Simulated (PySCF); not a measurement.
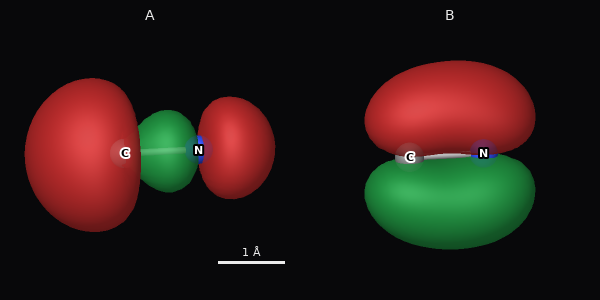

Figure 1: CN (charge −1). Two frontier orbitals, each drawn at the value that holds 80 % of its norm (green and red are the two phases), in no order; of a degenerate pair one member is drawn.

The calculation used PBE0/def2-TZVPPD, non-relativistic Hamiltonian with scalar-relativistic core potentials where named, at a bond length of 1.171 Å (PySCF).

**Name the orbitals and rank them from lowest to highest energy.**

Orbital B: π, occupied, −2.26 eV; bonding, with no node between the atoms.
Orbital A: σ, occupied, −1.33 eV; mainly on C (65 %).
